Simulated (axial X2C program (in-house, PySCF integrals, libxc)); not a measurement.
**Run report: TeRu⁻, relativistic diatomic calculation**

TeRu⁻, single determinant with M_S = 3/2 and |Λ| = 2. Computed at this level: HF, spin-free X2C-1e, Te dyall-av2z, Ru dyall-av2z (cores contracted) (axial X2C program (in-house, PySCF integrals, libxc)).

### Input
```
{"zs": [52, 44], "q": -1, "bas": ["dyall-av2z", "dyall-av2z"], "levels": ["PBE0", "HF", "TPSSh", "r2SCAN"], "cc": false, "r0": 2.42, "npts": 10, "nst": 2, "ntry": 6, "thr": -0.35}
```

The line is the task of a batch: nuclear charges, charge, bases, the levels to run, a first guess of the distance and further settings. This report covers HF without spin-orbit coupling. The log is that of the reference distance 2.486 Å.

Hardware: 1 thread of Arm Neoverse N1, 90 GiB of memory available, shared host.

Launched within a batch (the task file carries these settings):
```bash
python <driver script> task.json out
```

### Log
```
spin-free X2C-1e  HF
basis functions 178  fitting functions 1061  grid points 5801
iter        total energy     max residual
   1     -11318.956268561     5.02e-01
   2     -11319.005497816     1.58e-02
   3     -11319.012075833     9.44e-02
   4     -11319.015495765     2.58e-02
   5     -11319.016192950     5.58e-03
   6     -11319.016495314     1.01e-02
   7     -11319.016651555     5.15e-03
   8     -11319.016770574     1.33e-03
   9     -11319.016858279     4.55e-03
  10     -11319.016945000     4.49e-03
  11     -11319.017008259     1.95e-03
  12     -11319.017043924     6.30e-04
  13     -11319.017055168     1.06e-03
  14     -11319.017058794     4.91e-04
  15     -11319.017060207     1.36e-04
  16     -11319.017060913     2.88e-04
  17     -11319.017061356     1.99e-04
  18     -11319.017061565     2.89e-05
  19     -11319.017061634     4.65e-05
  20     -11319.017061646     2.77e-05
  21     -11319.017061648     4.74e-06
  22     -11319.017061648     2.85e-06
converged
one-electron -16560.68066650  Coulomb 5062.19033738  exact exchange -307.55708594  xc functional 0.00000000  nuclear repulsion 487.03035341
```

### The points of the curve

| R (Å) | E (hartree) | dipole (D; origin at the first atom, positive when the second is positive) | highest filled (eV) | lowest empty (eV) |
| --- | --- | --- | --- | --- |
| 2.337 | −11319.000811 | −0.09 | −2.24 | 2.31 |
| 2.411 | −11319.010783 | 0.08 | −2.22 | 2.29 |
| 2.486 | −11319.017062 | 0.10 | −2.22 | 2.28 |
| 2.573 | −11319.021032 | −0.17 | −2.25 | 2.29 |
| 2.660 | −11319.022626 | −0.86 | −2.34 | 2.32 |

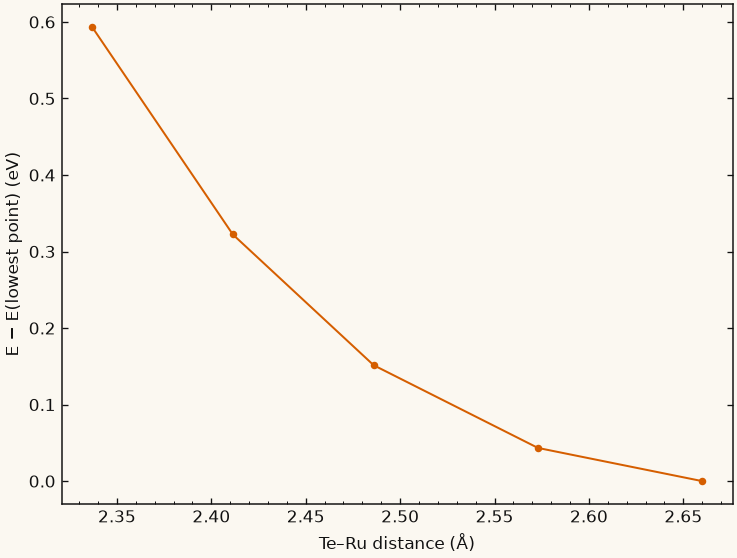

*Energy at 5 bond lengths, for one set of occupations held fixed; the line joins the points.*

The lowest point is at 2.66 Å, the end of the range, so no minimum is bracketed. The lowest point lies 0.68 eV below Te⁻ + Ru.

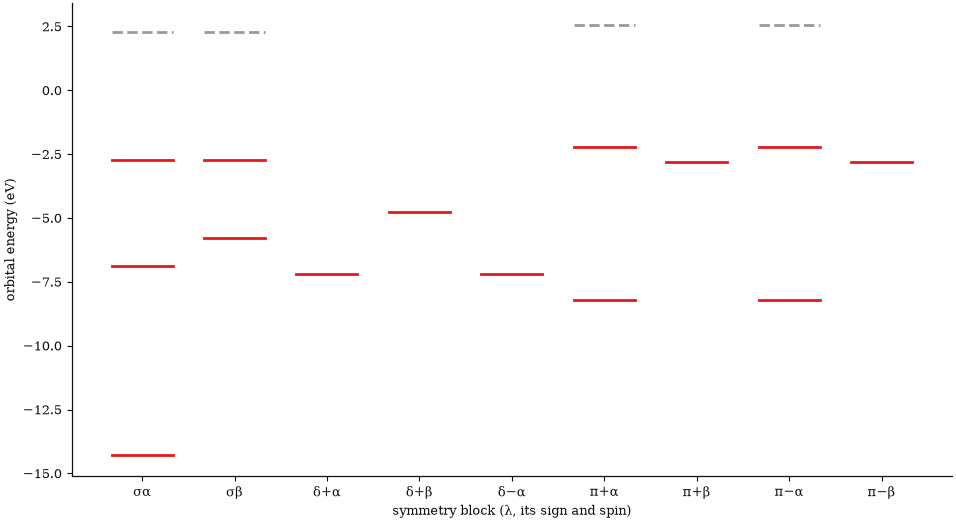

*Orbital energies near the frontier at 2.49 Å, filled (solid) and empty (dashed); a label such as π−α means λ = −1 and α spin.*

The highest filled orbital (π−α; 79 % Te p, 11 % Ru p) lies at −2.22 eV, the lowest empty one (σα; 67 % Ru p, 28 % Ru s) at 2.28 eV.

### Summary

| quantity | value |
| --- | --- |
| outcome | converged |
| largest ⟨S²⟩ along the curve | 4.09 |
| wall time | 9.4 s |
| peak memory | 0.42 GiB |

### Remarks

Hartree–Fock lacks correlation, so it usually binds too weakly. Caveats: 5 of the 10 points asked for were kept.
